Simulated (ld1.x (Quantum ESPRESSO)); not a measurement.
# Pseudopotential generation for Bi: TM, LDA (PW92)

Aim: build the potential from the settings below, then test how well it stands in for the atom: other configurations, scattering, ghost states and the plane-wave cutoff that it needs.

Program: ld1.x (Quantum ESPRESSO) 7.5. Reference atom: LDA (PW92), scalar-relativistic, spherical and spin-unpolarised. All values are calculated.

**1. Settings**

The settings as typed:

| Item | Value |
| --- | --- |
| element | bismuth (Bi, Z = 83) |
| type | norm-conserving Troullier–Martins (Kleinman–Bylander form) |
| frozen core | [Xe] 4f14 |
| valence charge | 15 |
| reference configuration | 5d10 6s2 6p3 |
| partial waves | 6s (bound): rc 1.65 bohr; 6p (bound): rc 2.65 bohr; 5f channel at 0.3 Ry: rc 2.25 bohr; 5d (bound): rc 1.55 bohr |
| local potential | the d channel |
| core correction | Bessel-smoothed model core, default radius (core density twice the valence density) |

**2. Generating the potential**

The input, Bi.in:

```
 &input
   title='Bi', zed=83., rel=1, dft='PW', iswitch=3,
   config='[Xe] 4f14 5d10 5f-2 6s2 6p3',
   nld=4, rlderiv=2.90, eminld=-4.0, emaxld=5.0, deld=0.02
 /
 &inputp
   pseudotype=2, tm=.true., lloc=2,
   nlcc=.true., new_core_ps=.true.,
   file_pseudopw='Bi.UPF', file_wfcaegen='ae.wfc', file_wfcncgen='nc.wfc', file_beta='beta', file_chi='chi'
 /
4
6S  1  0   2.00   0.00  1.65  1.65  0.0
6P  2  1   3.00   0.00  2.65  2.65  0.0
5F  4  3  -2.00   0.30  2.25  2.25  0.0
5D  3  2  10.00   0.00  1.55  1.55  0.0
 &test
   configts(1)='5d10 6s2 6p3'
 /
```

Run with:

```bash
$ ld1.x < Bi.in > Bi.out
```

Output in Bi.out (without the banner and most projector matrices):

```text
     Program LD1 v.7.5
     --------------------------- All-electron run ----------------------------

     Bi
     scalar relativistic calculation

     atomic number is 83.00
     dft =PW   lsd =0 sic =0 latt =0  beta=0.20 tr2=1.0E-14
     Exchange-correlation= PW
                           (   1   4   0   0   0   0   0)
     mesh =1283 r(mesh) = 100.09897 a.u. xmin = -7.00 dx = 0.01250
     1 Ry =  13.60569312 eV, c = 137.03599908

     n l     nl                  e(Ry)          e(Ha)          e(eV)
     1 0     1S 1( 2.00)     -6660.3034     -3330.1517    -90618.0436
     2 0     2S 1( 2.00)     -1196.7629      -598.3814    -16282.7882
     2 1     2P 1( 6.00)     -1023.9119      -511.9559    -13931.0308
     3 0     3S 1( 2.00)      -288.8577      -144.4288     -3930.1086
     3 1     3P 1( 6.00)      -239.4942      -119.7471     -3258.4842
     4 0     4S 1( 2.00)       -66.2431       -33.1215      -901.2833
     4 1     4P 1( 6.00)       -50.0690       -25.0345      -681.2237
     3 2     3D 1(10.00)      -189.8965       -94.9483     -2583.6737
     5 0     5S 1( 2.00)       -11.6149        -5.8074      -158.0282
     5 1     5P 1( 6.00)        -7.0529        -3.5265       -95.9602
     4 2     4D 1(10.00)       -31.5967       -15.7984      -429.8955
     4 3     4F 1(14.00)       -11.2413        -5.6207      -152.9463
     5 2     5D 1(10.00)        -1.9983        -0.9992       -27.1885
     6 0     6S 1( 2.00)        -1.0847        -0.5424       -14.7583
     6 1     6P 1( 3.00)        -0.3505        -0.1752        -4.7686

     final scf error:  6.4E-15 reached in  34 iterations

     Etot =  -43038.617662 Ry,  -21519.308831 Ha, -585570.224342 eV

     Ekin =   48824.710456 Ry,   24412.355228 Ha,  664294.027279 eV
     Encl = -107620.549599 Ry,  -53810.274799 Ha,-1464252.171565 eV
     Eh   =   16523.503185 Ry,    8261.751592 Ha,  224813.713649 eV
     Exc  =    -766.281704 Ry,    -383.140852 Ha,  -10425.793704 eV

     normalization and overlap integrals

     s(1S/1S) =  1.000000  <r> =   0.0158  <r2> =    0.0003  r(max) =   0.0096
     s(2S/2S) =  1.000000  <r> =   0.0665  <r2> =    0.0052  r(max) =   0.0561
     s(2P/2P) =  1.000000  <r> =   0.0606  <r2> =    0.0045  r(max) =   0.0471
     s(3S/3S) =  1.000000  <r> =   0.1717  <r2> =    0.0337  r(max) =   0.1582
     s(3P/3P) =  1.000000  <r> =   0.1738  <r2> =    0.0350  r(max) =   0.1582
     s(4S/4S) =  1.000000  <r> =   0.3773  <r2> =    0.1606  r(max) =   0.3565
     s(4P/4P) =  1.000000  <r> =   0.4029  <r2> =    0.1844  r(max) =   0.3748
     s(3D/3D) =  1.000000  <r> =   0.1575  <r2> =    0.0290  r(max) =   0.1295
     s(5S/5S) =  1.000000  <r> =   0.8299  <r2> =    0.7716  r(max) =   0.7739
     s(5P/5P) =  1.000000  <r> =   0.9475  <r2> =    1.0123  r(max) =   0.8553
     s(4D/4D) =  1.000000  <r> =   0.4227  <r2> =    0.2062  r(max) =   0.3795
     s(4F/4F) =  1.000000  <r> =   0.4411  <r2> =    0.2322  r(max) =   0.3434
     s(5D/5D) =  1.000000  <r> =   1.2359  <r2> =    1.7705  r(max) =   1.0316
     s(6S/6S) =  1.000000  <r> =   2.1659  <r2> =    5.3143  r(max) =   1.8564
     s(6P/6P) =  1.000000  <r> =   3.0421  <r2> =   10.7283  r(max) =   2.4441

     ------------------------ End of All-electron run ------------------------

     --------------------- Generating NC pseudopotential ---------------------

      Generating local pot.: lloc=2, matching radius rcloc =   1.5500

      Computing core charge for nlcc:

       r > 0.86 : true rho core
      Core charge pseudized with two Bessel functions
      Integrated core pseudo-charge :  21.28

      Wfc   6S  rcut= 1.659  Using Troullier-Martins method

      Wfc   6P  rcut= 2.668  Using Troullier-Martins method

      Wfc   5F  rcut= 2.239  Using Troullier-Martins method

     ------------------- End of pseudopotential generation -------------------

     [... the all-electron block is printed once more ...]


     Computing logarithmic derivative in   2.89339
     Computing logarithmic derivative in   2.89339
     Computing the partial wave expansion
     R is outside the sphere for l=    0 j= 0.00
     R is outside the sphere for l=    1 j= 0.00
       no projector for channel:   2
     R is outside the sphere for l=    3 j= 0.00

     ---------------------- Testing the pseudopotential ----------------------

     Bi
     scalar relativistic calculation

     atomic number is 83.00   valence charge is 15.00
     dft =PW   lsd =0 sic =0 latt =0  beta=0.20 tr2=1.0E-14
     mesh =1283 r(mesh) = 100.09897 xmin = -7.00 dx = 0.01250

     n l     nl             e AE (Ry)        e PS (Ry)    De AE-PS (Ry)
     3 2     5D   1(10.00)       -1.99832       -1.99833        0.00002
     1 0     6S   1( 2.00)       -1.08471       -1.08472        0.00000
     2 1     6P   1( 3.00)       -0.35049       -0.35049        0.00000

     eps = 4.3E-16  iter = 20

     Etot =  -43038.617662 Ry,  -21519.308831 Ha, -585570.224342 eV
     Etotps =  -201.739128 Ry,    -100.869564 Ha,   -2744.800660 eV

     Ekin =      79.654308 Ry,      39.827154 Ha,    1083.752076 eV
     Encl =    -326.881601 Ry,    -163.440800 Ha,   -4447.450751 eV
     Ehrt =     123.019088 Ry,      61.509544 Ha,    1673.759956 eV
     Ecxc =     -81.510397 Ry,     -40.755199 Ha,   -1109.005451 eV
     (Ecc =     -58.367722 Ry,     -29.183861 Ha,    -794.133318 eV)
     Epseu=       3.979475 Ry,       1.989737 Ha,      54.143509 eV

     ---------------------- End of pseudopotential test ----------------------
```

Run time: 2.7 s. Hardware: 1 thread of Neoverse-V1, shared host. This counts the later configuration tests of the new file too.

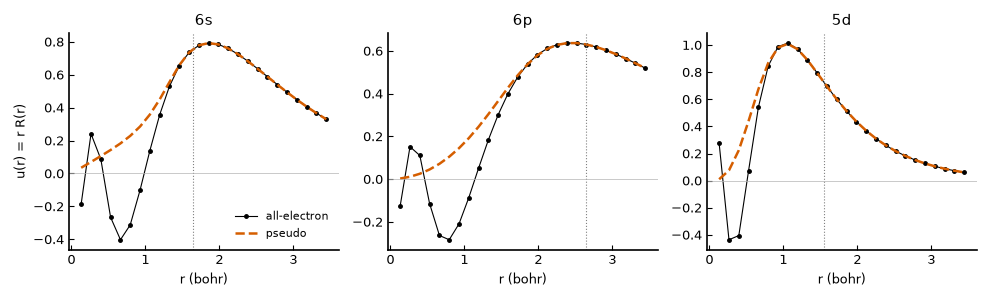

All-electron and pseudo partial waves (6s, 6p, 5d), with the matching radii dotted. The curves join 26 sampled radii, too few to resolve the innermost nodes.

**3. Transferability test**

The input, Bi.test.in:

```
 &input
   title='Bi', zed=83., rel=1, dft='PW', iswitch=2,
   config='[Xe] 4f14 5d10 5f-2 6s2 6p3'
 /
 &test
   file_pseudo='Bi.UPF', nconf=10,
   configts(1)='5d10 6s2 6p3',
   configts(2)='5d10 6s2 6p2',
   configts(3)='5d10 6s2 6p1',
   configts(4)='5d10 6s2 6p0',
   configts(5)='5d10 6s0 6p5',
   configts(6)='5d10 6s1 6p4',
   configts(7)='5d9 6s2 6p4',
   configts(8)='5d10 6s2 6p3.3',
   configts(9)='5d10 6s2 6p3', lsdts(9)=1,
   configts(10)='5d10 6s2 6p2', lsdts(10)=1
 /
```

Run with:

```bash
$ ld1.x < Bi.test.in > Bi.test.out
```

Bi.test.out, the pseudopotential blocks, each with the warnings that came before it:

```text
     ---------------------- Testing the pseudopotential ----------------------

     Bi
     scalar relativistic calculation

     atomic number is 83.00   valence charge is 15.00
     dft =PW   lsd =0 sic =0 latt =0  beta=0.20 tr2=1.0E-14
     mesh =1283 r(mesh) = 100.09897 xmin = -7.00 dx = 0.01250

     n l     nl             e AE (Ry)        e PS (Ry)    De AE-PS (Ry)
     3 2     5D   1(10.00)       -1.99832       -1.99833        0.00002
     1 0     6S   1( 2.00)       -1.08471       -1.08472        0.00000
     2 1     6P   1( 3.00)       -0.35049       -0.35049        0.00000

     eps = 6.4E-16  iter = 20

     Etot =  -43038.617659 Ry,  -21519.308829 Ha, -585570.224303 eV
     Etotps =  -201.739127 Ry,    -100.869564 Ha,   -2744.800659 eV

     Ekin =      79.654308 Ry,      39.827154 Ha,    1083.752077 eV
     Encl =    -326.881601 Ry,    -163.440800 Ha,   -4447.450749 eV
     Ehrt =     123.019088 Ry,      61.509544 Ha,    1673.759955 eV
     Ecxc =     -81.510397 Ry,     -40.755199 Ha,   -1109.005451 eV
     (Ecc =     -58.367722 Ry,     -29.183861 Ha,    -794.133318 eV)
     Epseu=       3.979475 Ry,       1.989737 Ha,      54.143509 eV

     ---------------------- End of pseudopotential test ----------------------

     ---------------------- Testing the pseudopotential ----------------------

     Bi
     [...]
     n l     nl             e AE (Ry)        e PS (Ry)    De AE-PS (Ry)
     3 2     5D   1(10.00)       -2.59758       -2.59629       -0.00129
     1 0     6S   1( 2.00)       -1.65013       -1.65046        0.00033
     2 1     6P   1( 2.00)       -0.86086       -0.86114        0.00028

     eps = 3.9E-16  iter = 22

     Etot =  -43038.018809 Ry,  -21519.009405 Ha, -585562.076538 eV
     Etotps =  -201.139865 Ry,    -100.569932 Ha,   -2736.647278 eV
     dEtot_ae =       0.598850 Ry
     dEtot_ps =       0.599262 Ry,   Delta E=      -0.000413 Ry

     [...]
     ---------------------- End of pseudopotential test ----------------------

     ---------------------- Testing the pseudopotential ----------------------

     Bi
     [...]
     n l     nl             e AE (Ry)        e PS (Ry)    De AE-PS (Ry)
     3 2     5D   1(10.00)       -3.28695       -3.28204       -0.00491
     1 0     6S   1( 2.00)       -2.28721       -2.28771        0.00049
     2 1     6P   1( 1.00)       -1.43640       -1.43689        0.00049

     eps = 2.2E-15  iter = 20

     Etot =  -43036.875206 Ry,  -21518.437603 Ha, -585546.517025 eV
     Etotps =  -199.995315 Ry,     -99.997658 Ha,   -2721.074882 eV
     dEtot_ae =       1.742453 Ry
     dEtot_ps =       1.743812 Ry,   Delta E=      -0.001360 Ry

     [...]
     ---------------------- End of pseudopotential test ----------------------

     Warning: n=2, l=1 expected 0 nodes, found 1
     ---------------------- Testing the pseudopotential ----------------------

     Bi
     [...]
     n l     nl             e AE (Ry)        e PS (Ry)    De AE-PS (Ry)
     3 2     5D   1(10.00)       -4.04530       -4.03352       -0.01178  !
     1 0     6S   1( 2.00)       -2.97491       -2.97503        0.00012
     2 1     6P   1( 0.00)       -2.05624       -2.05624        0.00000

     eps = 4.7E-15  iter = 18

     Etot =  -43035.132585 Ry,  -21517.566292 Ha, -585522.807458 eV
     Etotps =  -198.251409 Ry,     -99.125705 Ha,   -2697.347833 eV
     dEtot_ae =       3.485074 Ry
     dEtot_ps =       3.487718 Ry,   Delta E=      -0.002645 Ry

     [...]
     ---------------------- End of pseudopotential test ----------------------

     ---------------------- Testing the pseudopotential ----------------------

     Bi
     [...]
     n l     nl             e AE (Ry)        e PS (Ry)    De AE-PS (Ry)
     3 2     5D   1(10.00)       -2.22863       -2.24009        0.01146  !
     1 0     6S   1( 0.00)       -1.23152       -1.23404        0.00252
     2 1     6P   1( 5.00)       -0.44326       -0.44364        0.00039

     eps = 3.5E-15  iter = 18

     Etot =  -43037.094026 Ry,  -21518.547013 Ha, -585549.494217 eV
     Etotps =  -200.213406 Ry,    -100.106703 Ha,   -2724.042166 eV
     dEtot_ae =       1.523633 Ry
     dEtot_ps =       1.525721 Ry,   Delta E=      -0.002088 Ry

     [...]
     ---------------------- End of pseudopotential test ----------------------

     ---------------------- Testing the pseudopotential ----------------------

     Bi
     [...]
     n l     nl             e AE (Ry)        e PS (Ry)    De AE-PS (Ry)
     3 2     5D   1(10.00)       -2.11675       -2.12164        0.00489
     1 0     6S   1( 1.00)       -1.16093       -1.16191        0.00099
     2 1     6P   1( 4.00)       -0.39865       -0.39878        0.00014

     eps = 8.7E-15  iter = 19

     Etot =  -43037.869335 Ry,  -21518.934667 Ha, -585560.042837 eV
     Etotps =  -200.990289 Ry,    -100.495145 Ha,   -2734.612193 eV
     dEtot_ae =       0.748324 Ry
     dEtot_ps =       0.748838 Ry,   Delta E=      -0.000515 Ry

     [...]
     ---------------------- End of pseudopotential test ----------------------

     BEWARE! Errors in PS-KS equations
     Warning: n=1, l=0 expected 0 nodes, found 1
     Warning: n=3, l=2 expected 0 nodes, found 1
     ---------------------- Testing the pseudopotential ----------------------

     Bi
     [...]
     n l     nl             e AE (Ry)        e PS (Ry)    De AE-PS (Ry)
     3 2     5D   1( 9.00)       -2.32404       -0.90773       -1.41631  !
     1 0     6S   1( 2.00)       -1.22694       -0.24101       -0.98593  !
     2 1     6P   1( 4.00)       -0.42304       -0.05801       -0.36504  !

     eps = 5.5E-15  iter = 52

     Etot =  -43036.843759 Ry,  -21518.421879 Ha, -585546.089163 eV
     Etotps =   -67.251364 Ry,     -33.625682 Ha,    -915.001417 eV
     dEtot_ae =       1.773900 Ry
     dEtot_ps =     134.487764 Ry,   Delta E=    -132.713864 Ry

     [...]
     ---------------------- End of pseudopotential test ----------------------

     ---------------------- Testing the pseudopotential ----------------------

     Bi
     [...]
     n l     nl             e AE (Ry)        e PS (Ry)    De AE-PS (Ry)
     3 2     5D   1(10.00)       -1.84185       -1.84196        0.00011
     1 0     6S   1( 2.00)       -0.93454       -0.93446       -0.00007
     2 1     6P   1( 3.30)       -0.21480       -0.21475       -0.00005

     eps = 5.2E-15  iter = 19

     Etot =  -43038.702175 Ry,  -21519.351087 Ha, -585571.374200 eV
     Etotps =  -201.823668 Ry,    -100.911834 Ha,   -2745.950887 eV
     dEtot_ae =      -0.084516 Ry
     dEtot_ps =      -0.084540 Ry,   Delta E=       0.000024 Ry

     [...]
     ---------------------- End of pseudopotential test ----------------------

     ---------------------- Testing the pseudopotential ----------------------

     Bi
     [...]
     n l     nl             e AE (Ry)        e PS (Ry)    De AE-PS (Ry)
     3 2     5D   1( 5.00)       -1.99469       -1.99480        0.00011
     1 0     6S   1( 1.00)       -1.11538       -1.11557        0.00019
     2 1     6P   1( 3.00)       -0.38699       -0.38693       -0.00006
     3 2     5D   2( 5.00)       -1.97094       -1.96874       -0.00220
     1 0     6S   2( 1.00)       -1.01872       -1.01756       -0.00116
     2 1     6P   2( 0.00)       -0.27831       -0.27788       -0.00043

     eps = 1.5E-15  iter = 20

     Etot =  -43038.697543 Ry,  -21519.348771 Ha, -585571.311178 eV
     Etotps =  -201.819338 Ry,    -100.909669 Ha,   -2745.891977 eV
     dEtot_ae =      -0.079884 Ry
     dEtot_ps =      -0.080210 Ry,   Delta E=       0.000327 Ry

     [...]
     ---------------------- End of pseudopotential test ----------------------

     ---------------------- Testing the pseudopotential ----------------------

     Bi
     [...]
     n l     nl             e AE (Ry)        e PS (Ry)    De AE-PS (Ry)
     3 2     5D   1( 5.00)       -2.60125       -2.60024       -0.00101
     1 0     6S   1( 1.00)       -1.68035       -1.68097        0.00063
     2 1     6P   1( 2.00)       -0.89574       -0.89611        0.00037
     3 2     5D   2( 5.00)       -2.58214       -2.57931       -0.00282
     1 0     6S   2( 1.00)       -1.60410       -1.60354       -0.00056
     2 1     6P   2( 0.00)       -0.80759       -0.80742       -0.00018

     eps = 1.7E-15  iter = 26

     Etot =  -43038.062164 Ry,  -21519.031082 Ha, -585562.666413 eV
     Etotps =  -201.183514 Ry,    -100.591757 Ha,   -2737.241155 eV
     dEtot_ae =       0.555495 Ry
     dEtot_ps =       0.555613 Ry,   Delta E=      -0.000119 Ry

     [...]
     ---------------------- End of pseudopotential test ----------------------
```

1 test gave no usable energy difference (5d9 6s2 6p4).

Energies count from the reference configuration 5d10 6s2 6p3; the error is all-electron less pseudo. Spin-polarised rows fill open shells by Hund's rule and count from the unpolarised reference. A star marks tests that logged a warning.

```csv
valence configuration,charge,ΔE all-electron (eV),error AE − PS (meV)
5d10 6s2 6p2,+1,8.148,-5.6
5d10 6s2 6p1,+2,23.707,-19
5d10 6s2 6p0 *,+3,47.417,-36
5d10 6s0 6p5,0,20.730,-28
5d10 6s1 6p4,0,10.181,-7.0
5d10 6s2 6p3.3,-0.3,-1.150,+0.3
5d10 6s2 6p3 (spin-polarised),0,-1.087,+4.4
5d10 6s2 6p2 (spin-polarised),+1,7.558,-1.6
```

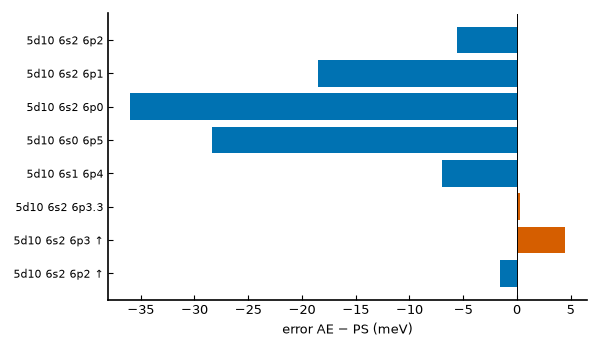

Error of the potential in each test configuration; ↑ marks spin-polarised tests.

**4. Scattering by logarithmic derivatives**

Taken from the files of the generation run. The phase is arctan(r·u′/u) with u = r·R, unwrapped, with energies in Ry. A pole is an energy at which the radial function vanishes at the test radius. The pseudo phase is shifted by a multiple of π to meet the all-electron one at the reference energy. Levels narrower than the energy grid can be missing from the poles. The last column is the largest difference on the grid between −1 and +1 Ry.

| channel | radius (bohr) | reference (Ry) | poles AE | poles PS | window around the reference with phases within 0.05 rad (Ry) | largest difference near zero (rad) |
| --- | --- | --- | --- | --- | --- | --- |
| s | 2.89 | -1.08 | -0.42 | -0.43 | below 1.8 | 0.006 |
| p | 2.89 | -0.35 | 1.05 | -2.03, 1.06 | -2.0 to 3.5 | 0.004 |
| d | 2.89 | -2.00 | -1.95, 3.40 | -1.95, 3.35 | the whole range | 0.015 |
| f | 2.89 | 0.30 | 2.31 | 2.33 | below 3.7 | 0.000 |

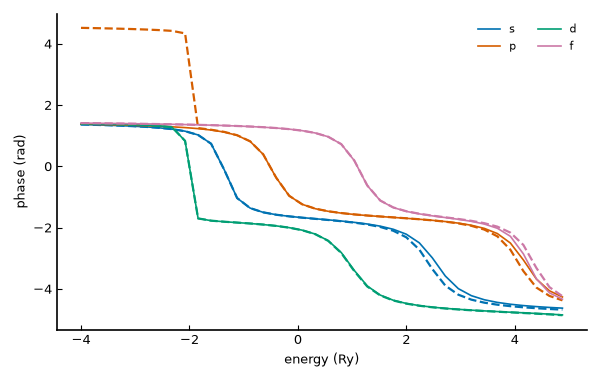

All-electron (solid) and pseudo (dashed) phases against energy.

**5. Cutoff and ghost test in a Bessel basis**

A separate test, outside the generator: the pseudo-atom's Hamiltonian at the reference potential is diagonalised in spherical Bessel functions j_l(qr) that vanish at 20 bohr, with q² up to the cutoff.

All-electron valence levels (Ry): 6s -1.0847, 6p -0.3505, 5d -1.9983. The lowest levels of each channel (Ry) by cutoff; the last column sums, over occupied levels, occupation times the distance from the level at 400 Ry. A positive value at high cutoff is not a bound level.

```csv
cutoff (Ry),s #1,s #2,p #1,p #2,f #1,d #1,Σ f·Δε (mRy)
8,-1.0509,-0.2268,-0.3461,0.0252,0.1093,-0.3098,16966.7
12,-2.6642,-1.0205,-0.3496,0.0251,0.1093,-0.7430,12684.4
18,-5.4394,-1.0595,-0.3512,0.0242,0.1093,-1.3201,6834.8
25,-6.6433,-1.0760,-1.2499,-0.3504,0.1093,-1.6663,3338.2
35,-7.1942,-1.0817,-1.8849,-0.3505,0.1093,-1.9251,738.4
50,-7.2353,-1.0834,-2.0170,-0.3505,0.1093,-1.9953,32.7
60,-7.2369,-1.0842,-2.0242,-0.3505,0.1093,-1.9980,4.5
80,-7.2381,-1.0843,-2.0248,-0.3505,0.1093,-1.9982,2.4
100,-7.2382,-1.0846,-2.0254,-0.3505,0.1093,-1.9983,0.6
120,-7.2382,-1.0846,-2.0255,-0.3505,0.1093,-1.9983,0.2
400,-7.2385,-1.0847,-2.0255,-0.3505,0.1093,-1.9983,0.0
```

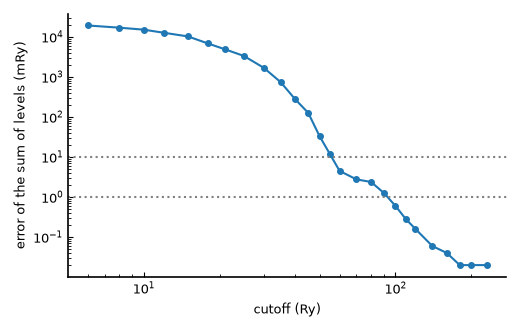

Occupation-weighted error of the valence levels against the cutoff; the dotted lines mark 10 and 1 mRy.

The sum stays within 10 mRy from 60 Ry and within 1 mRy from 100 Ry. The sum leaves out empty levels, which can need more. Ghost test: ghost states, bound below the all-electron valence or empty levels of the same l: s at -98.5 eV, p at -27.6 eV.

**6. Results**

```
                                                quantity                                                                        value
               cutoffs for 10 and 1 mRy, occupied levels                                                             60 Ry and 100 Ry
                                            bound ghosts                                               s at -98.48 eV, p at -27.56 eV
         largest test error (AE − PS), unpolarised tests  -36 meV, for 5d10 6s2 6p0 (one of 2 tests with a warning) (1 test unsolved)
largest phase difference near zero energy, channels read                                                                    0.015 rad
```

What this shows: A bound ghost (s, p) makes it unfit for use: electrons can fall into a state that the atom doesn't have. The worst unpolarised test, 5d10 6s2 6p0, is off by 36 meV on 47.4 eV; by total energies transferability rates as fair where solved. That test lies far up in energy; among those under 40 eV, nearer to bonding, the largest error is 28 meV. Of the tests 1 gave no usable energy difference, which is a warning in itself. The potential is of middling hardness: the looser tolerance needs 60 Ry. Near zero energy the phases of the channels with partial waves agree within 0.015 rad. The pseudo curves have a pole with no partner nearby in the atom's: p at -2.03 Ry. All of this concerns the isolated atom, not yet a solid.
